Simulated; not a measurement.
Run report: C2H6FO, geometry relaxation (part 1 of 2)

- system: C2H6FO, multiplicity 2
- method: UKS PBE0/def2-SVP

The input holds or restrains some coordinates. It belongs to a series of runs on one base structure; here: pulled along the bonds that form and break, towards end B. Figures and captions count atoms from 1; the log counts them from 0 in places.

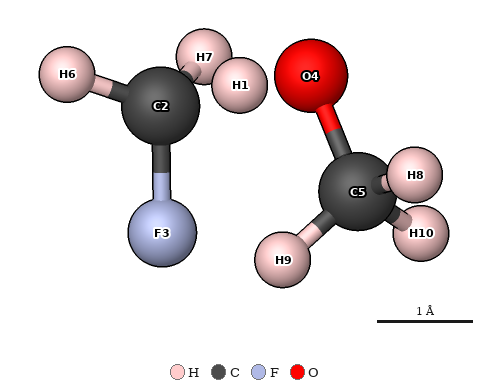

**Figure 1.** The input geometry (ball-and-stick view, seen at a tilt; atoms are numbered from 1 in the order of the input). Bond lengths as drawn: C–F 1.35 Å, C–H 1.08 to 1.10 Å and C–O 1.37 Å.

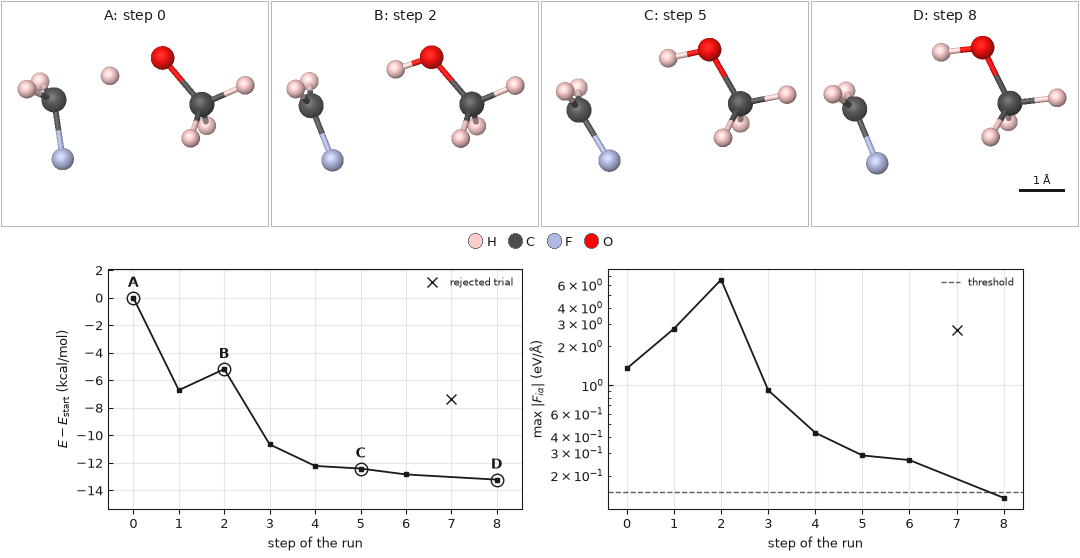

**Figure 2.** Frames of the restrained relaxation (ball-and-stick view, seen at a tilt) above the curves, on which the letters mark them (the first geometry is step 0 here and step 1 in the log).

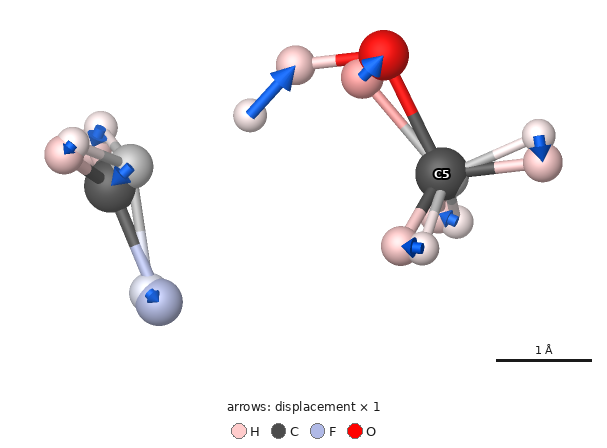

**Figure 3.** Start (faint) and end (solid) with the displacements as blue arrows, at true length (ball-and-stick view, seen at a tilt). The two geometries are laid on each other by the best rigid fit. H1 moves most after the best rigid fit: 0.72 Å. Largest moves by element: H 0.72 Å, O 0.34 Å, C 0.30 Å, F 0.15 Å. Among the contacts that change: H1–O4 1.276 → 0.967 Å, O4–C5 1.366 → 1.397 Å, C2–F3 1.347 → 1.324 Å, C2–H6 1.084 → 1.093 Å. New bonds form: H1–O4 (1.28 → 0.97 Å). Among the angles that change: H6–C2–H7 117.0° → 124.9°, F3–C2–H6 110.9° → 115.6°, H9–C5–H10 109.7° → 107.3°. Over 8 geometry steps the energy falls by 13.2 kcal/mol. The largest force component goes from 1.4 to 0.13 eV/Å. The line search rejected the trial step at point 7 (counted from 0) and went back. (Atoms are counted from 1 in the order of the input.)

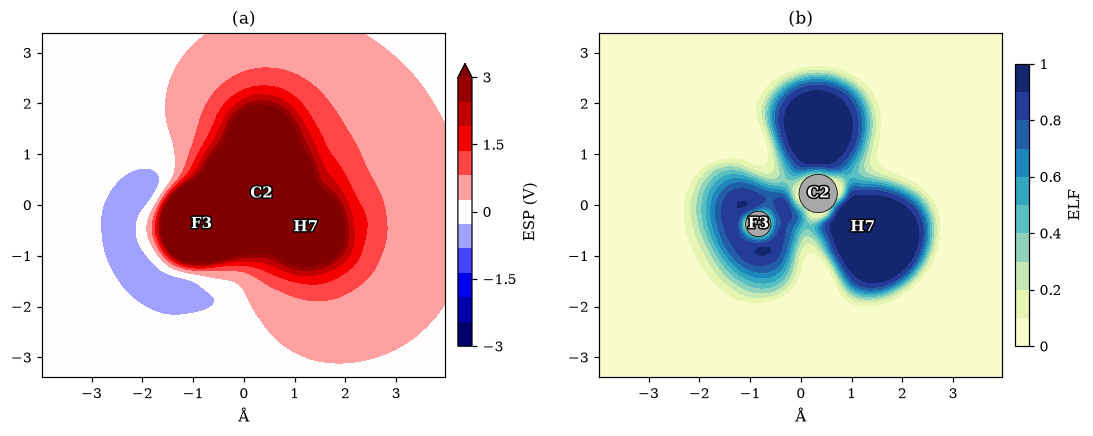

**Figure 4.** (a) electrostatic potential; (b) electron localisation function on the plane of atoms F3, C2 and H7. Grey discs, where drawn, cover atomic cores. Atoms in the plane: C, F and H. C–H (1.09 Å): the ELF climbs to about 1 towards the hydrogen, as it does in any bond to H (a covalent bond by its length).

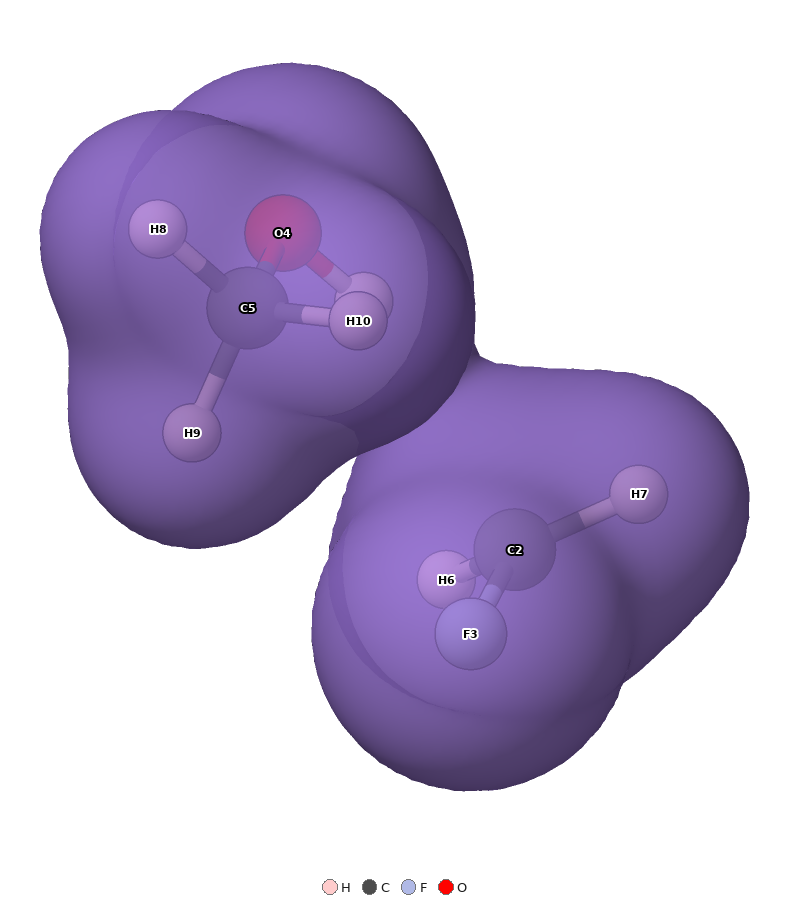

**Figure 5.** Isosurface of the total electron density at 0.05 e/Å³ (purple), seen at an oblique angle. At this value the surface is in one piece. On the grid the lowest density along these lines, outside the cores, is 0.09 e/Å³ (C···H, 2.37 Å), 1.8 e/Å³ (C–F, 1.32 Å), 1.8 e/Å³ (C–O, 1.40 Å) and 2.4 e/Å³ (O–H, 0.97 Å).

The input that produced these results follows, with the program's output.

Input file:
```yaml
crystal:
  periodic: [false, false, false]
  atoms:
    - { symbol: H, position_ang: [-0.6957, -0.2406, -0.0309] }
    - { symbol: C, position_ang: [-1.0179, -0.2112, -1.3861] }
    - { symbol: F, position_ang: [0.0895, 0.2437, -2.004] }
    - { symbol: O, position_ang: [-0.3021, -0.2629, 1.1822] }
    - { symbol: C, position_ang: [0.9749, 0.2094, 1.2949] }
    - { symbol: H, position_ang: [-1.2211, -1.2389, -1.6641] }
    - { symbol: H, position_ang: [-1.8324, 0.4962, -1.487] }
    - { symbol: H, position_ang: [1.2419, 0.1159, 2.3564] }
    - { symbol: H, position_ang: [1.7011, -0.3828, 0.7182] }
    - { symbol: H, position_ang: [1.0618, 1.2713, 1.0203] }
magnetization:
  spin_polarized: true
  initial_magnetization: 1
basis:
  gaussian: { orbitals: def2-SVP }
hamiltonian:
  xc: pbe0
relax:
  f_tol: 0.15
  max_steps: 25
  restrain:
    - { distance: [0, 3], at: 0.97, k: 30.0 }
    - { distance: [1, 0], at: 2.37, k: 30.0 }
output:
  orbitals: {}
```

Launched with:
```bash
dft run input.yaml --threads 2 --pin off --max-ram 3072MiB --backend cpu --events-out ev --progress --plain --runs-dir out
```

What the program printed:
```
The last accepted step is kept in [file] (removed where the run ends without a failure and the disk answers)
Engine: dft, x86_64-unknown-linux-gnu
Functional definition: PBE0
  parameter a = 0.25
  parameter kappa = 0.804
  parameter beta = 0.06672455060314922
  exchange = (1 - a)*pbe_x(kappa = kappa, mu = beta*pi^2/3) + a*exact_x
  correlation = pbe_c(beta = beta)
942 factors; integrals over basis functions are off by at most 3.4e-4 eV
mean field evaluation 1: about -6915.7694 eV, gradient 3.0e1 eV
mean field evaluation 2: about -6912.6027 eV, gradient 4.1e1 eV
mean field evaluation 4: about -6919.7911 eV, gradient 2.7e0 eV
mean field evaluation 8: about -6919.8548 eV, gradient 1.3e-1 eV
mean field evaluation 16: about -6919.8549 eV, gradient 1.9e-4 eV
mean field -6919.85491696 eV, -254.2999777522 hartree, gradient 4.9e-5 eV, S^2 0.760445; 2 other end points of the search recorded, 0 dependent functions left out
the calculation of the forces begins
reference -6919.85493999 eV, -254.2999785986 hartree; 18, 17 occupied and 68, 69 virtual orbitals, 942 factors
relax step   1: F+E_penalty+E_count = -6919.85491696 eV  Δ(F+E_penalty+E_count) = +0.000e0 eV  max|allowed force component| = 1.353e0 eV/Å  E_restraint = 15.70999022 eV  max|allowed force component, restraints' pulls added| = 3.722e1 eV/Å  Δτ_max = 0.0000 Å  (42 SCF iters, accepted)
  distance H 0 - O 3 = 1.2756 Å
  distance C 1 - H 0 = 1.3933 Å
these checks for a lower state are left out or cut short: starts, cluster_reference, orbital_swaps, neighbouring_geometries, increment
942 factors; integrals over basis functions are off by at most 6.8e-4 eV
mean field evaluation 32: about -6920.1459 eV, gradient 2.0e-5 eV
mean field -6920.14586692 eV, -254.3106699660 hartree, gradient 2.0e-5 eV, S^2 0.754999; 0 other end points of the search recorded, 0 dependent functions left out
the calculation of the forces begins
reference -6920.14588978 eV, -254.3106708059 hartree; 18, 17 occupied and 68, 69 virtual orbitals, 942 factors
relax step   2: F+E_penalty+E_count = -6920.14586692 eV  Δ(F+E_penalty+E_count) = -2.909e-1 eV  max|allowed force component| = 2.750e0 eV/Å  E_restraint = 6.19614452 eV  max|allowed force component, restraints' pulls added| = 2.446e1 eV/Å  Δτ_max = 0.1947 Å  (36 SCF iters, accepted)
  distance H 0 - O 3 = 1.0840 Å
  distance C 1 - H 0 = 1.7375 Å
these checks for a lower state are left out or cut short: starts, cluster_reference, orbital_swaps, neighbouring_geometries, increment
942 factors; integrals over basis functions are off by at most 3.6e-4 eV
mean field -6920.07949239 eV, -254.3082307470 hartree, gradient 1.4e-5 eV, S^2 0.754308; 0 other end points of the search recorded, 0 dependent functions left out
the calculation of the forces begins
reference -6920.07951547 eV, -254.3082315953 hartree; 18, 17 occupied and 68, 69 virtual orbitals, 942 factors
relax step   3: F+E_penalty+E_count = -6920.07949239 eV  Δ(F+E_penalty+E_count) = +6.637e-2 eV  max|allowed force component| = 6.592e0 eV/Å  E_restraint = 1.19927553 eV  max|allowed force component, restraints' pulls added| = 9.397e0 eV/Å  Δτ_max = 0.1950 Å  (36 SCF iters, accepted)
  distance H 0 - O 3 = 0.8715 Å
  distance C 1 - H 0 = 2.1050 Å
these checks for a lower state are left out or cut short: starts, cluster_reference, orbital_swaps, neighbouring_geometries, increment
942 factors; integrals over basis functions are off by at most 4.1e-4 eV
mean field -6920.31680771 eV, -254.3169519241 hartree, gradient 1.4e-5 eV, S^2 0.754070; 0 other end points of the search recorded, 0 dependent functions left out
the calculation of the forces begins
reference -6920.31683073 eV, -254.3169527702 hartree; 18, 17 occupied and 68, 69 virtual orbitals, 942 factors
relax step   4: F+E_penalty+E_count = -6920.31680771 eV  Δ(F+E_penalty+E_count) = -2.373e-1 eV  max|allowed force component| = 9.158e-1 eV/Å  E_restraint = 0.02421164 eV  max|allowed force component, restraints' pulls added| = 1.408e0 eV/Å  Δτ_max = 0.1962 Å  (37 SCF iters, accepted)
  distance H 0 - O 3 = 0.9681 Å
  distance C 1 - H 0 = 2.3299 Å
these checks for a lower state are left out or cut short: starts, cluster_reference, orbital_swaps, neighbouring_geometries, increment
942 factors; integrals over basis functions are off by at most 3.6e-4 eV
mean field -6920.38463709 eV, -254.3194446080 hartree, gradient 1.4e-5 eV, S^2 0.754248; 0 other end points of the search recorded, 0 dependent functions left out
the calculation of the forces begins
reference -6920.38465962 eV, -254.3194454360 hartree; 18, 17 occupied and 68, 69 virtual orbitals, 942 factors
relax step   5: F+E_penalty+E_count = -6920.38463709 eV  Δ(F+E_penalty+E_count) = -6.783e-2 eV  max|allowed force component| = 4.290e-1 eV/Å  E_restraint = 0.00016142 eV  max|allowed force component, restraints' pulls added| = 4.412e-1 eV/Å  Δτ_max = 0.2000 Å  (30 SCF iters, accepted)
  distance H 0 - O 3 = 0.9696 Å
  distance C 1 - H 0 = 2.3733 Å
these checks for a lower state are left out or cut short: starts, cluster_reference, orbital_swaps, neighbouring_geometries, increment
942 factors; integrals over basis functions are off by at most 3.6e-4 eV
mean field -6920.39286915 eV, -254.3197471304 hartree, gradient 1.7e-5 eV, S^2 0.754343; 0 other end points of the search recorded, 0 dependent functions left out
the calculation of the forces begins
reference -6920.39289165 eV, -254.3197479574 hartree; 18, 17 occupied and 68, 69 virtual orbitals, 942 factors
relax step   6: F+E_penalty+E_count = -6920.39286915 eV  Δ(F+E_penalty+E_count) = -8.232e-3 eV  max|allowed force component| = 2.864e-1 eV/Å  E_restraint = 0.00014931 eV  max|allowed force component, restraints' pulls added| = 2.220e-1 eV/Å  Δτ_max = 0.0704 Å  (31 SCF iters, accepted)
  distance H 0 - O 3 = 0.9676 Å
  distance C 1 - H 0 = 2.3721 Å
these checks for a lower state are left out or cut short: starts, cluster_reference, orbital_swaps, neighbouring_geometries, increment
942 factors; integrals over basis functions are off by at most 3.6e-4 eV
mean field evaluation 64: about -6920.3785 eV, gradient 1.7e-1 eV
mean field -6920.41142880 eV, -254.3204291851 hartree, gradient 2.3e-5 eV, S^2 0.754351; 0 other end points of the search recorded, 0 dependent functions left out
the calculation of the forces begins
reference -6920.41145162 eV, -254.3204300237 hartree; 18, 17 occupied and 68, 69 virtual orbitals, 942 factors
```

Time and hardware: the PBE0/def2-SVP relaxation behind this (10 atoms in its input) took 13 s (wall time) on 2 threads of Intel Xeon 6975P-C (Granite Rapids), with a peak memory of 0.23 GiB. The host was shared with other jobs. The program was a development build.
